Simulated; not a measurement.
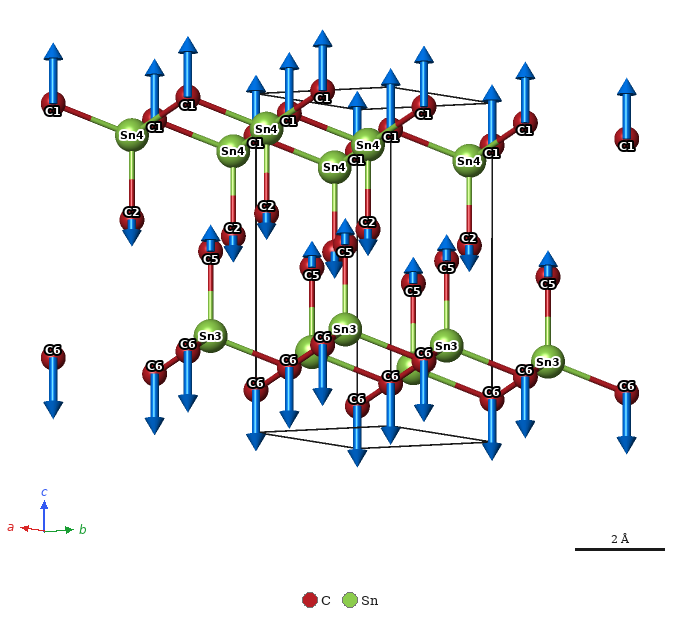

This is a relaxation of a crystal of SnC2 (a generated structure, set up in P-3m1). The starting structure is drawn; blue arrows show the displacements (the part carried along by the change of the cell is left out), magnified 5 times.

Style: ball-and-stick. Shown: the cell of the calculation, repeated 3 × 2 × 1 with one cell outlined, from a free direction.

These are results of DFT, PBE, plane waves, PAW, not measurements. Settings: plane-wave cutoff 420 eV; k-point mesh 12 × 12 × 4; occupations fermi dirac; smearing width 0.02 eV; no spin polarisation; cell and atoms relaxed; force threshold 0.005 eV/Å.

Q: Atoms of which element are displaced furthest, and by how much?

A: Carbon: up to 0.28 Å, against 0.00 Å for tin.

Q: What did the optimiser do to the structure, and how much energy did it gain?

A: The largest moves relative to the cell, 0.28 Å, are those of C1 and C6. C1 goes along +c. Sn stays in place. The drawn cell changes as follows: a = b 3.168 → 3.343 Å (+5.5 %), c 7.760 → 8.234 Å (+6.1 %); the volume changes by +18.2 %. Near-neighbour distances that change, for instance: C1–C6 1.940 → 1.496 Å, C2–Sn4 1.940 → 2.182 Å, C1–Sn4 1.940 → 2.159 Å. New near contacts form, among them: C1–C6 (1.94 → 1.50 Å). Among the angles between lasting bonds that change: Sn3–C6–Sn3 109.5° → 101.5°, C6–Sn3–C6 109.5° → 101.5°, C5–Sn3–C6 109.5° → 116.6°. The space group stays P-3m1 (No. 164). After 10 accepted moves (13 points after the start) the energy has fallen by 3.791 eV per cell of the calculation. Largest force component: 6.2 eV/Å at the start, 0.00032 eV/Å at the end. The pressure goes from 49.36 to 0.01 GPa. The line search rejected the trial step at point 3 of the run, counted from 0. At 2 points the geometry stayed and the basis and grid were re-selected for the new cell (energy shift of 46.4 meV per cell of the calculation at most each time).

The PBE relaxation behind this (6 atoms in its input) took 26 s of wall time on 4 threads of Arm Neoverse V1, with a peak memory of 0.47 GiB. The command was `dft run input.yaml --threads 4 --pin off --max-ram 6451MiB --backend cpu --events-out ev --progress --plain --runs-dir out`. The host was shared, and the program was a development build.
